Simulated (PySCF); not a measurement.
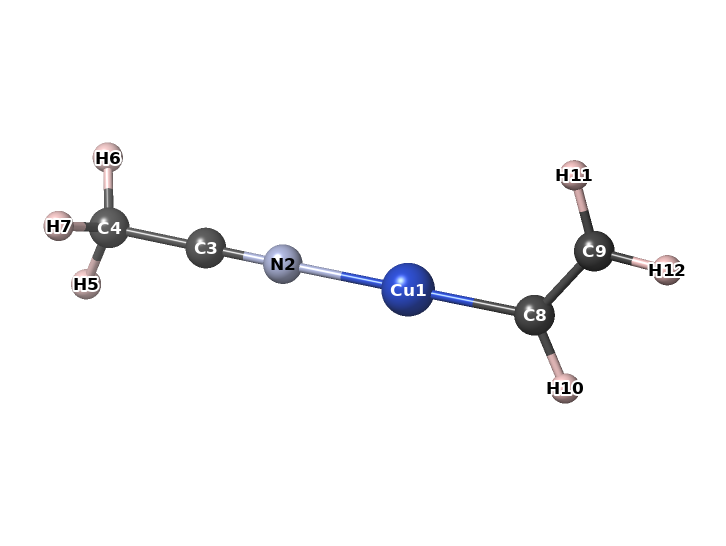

Charge 0, singlet. Computed geometry: PBE0-D3(BJ)/def2-SVP optimisation. No frequency run is at hand to confirm it as a minimum. Properties computed with PBE/pcJ-1 (pcSseg-1 on Cu) indirect spin-spin coupling, non-relativistic, gas phase (PySCF 2.14.0). Isotopes: 13C, 1H, 15N.

Give the spin–spin coupling constants of these pairs, with the number of bonds between them: N2/C3, N2/C4, N2/C8, N2/H7, N2/H6, N2/H5, N2/H10.

```tsv
pair	bonds apart	J (Hz)
N2, C3	1	−31.8
N2, C4	2	1.7
N2, C8	2	−12.7
N2, H7	3	−1.6
N2, H6	3	−1.6
N2, H5	3	−1.6
N2, H10	3	−1.4
```

Timing: the PBE/pcJ-1 Cu:pcSseg-1 indirect spin-spin coupling run behind this (12 atoms in its input) took 42 s (wall time) on one thread of Arm Neoverse V1, with a peak memory of 0.87 GiB. The host was shared, so the time is rough.
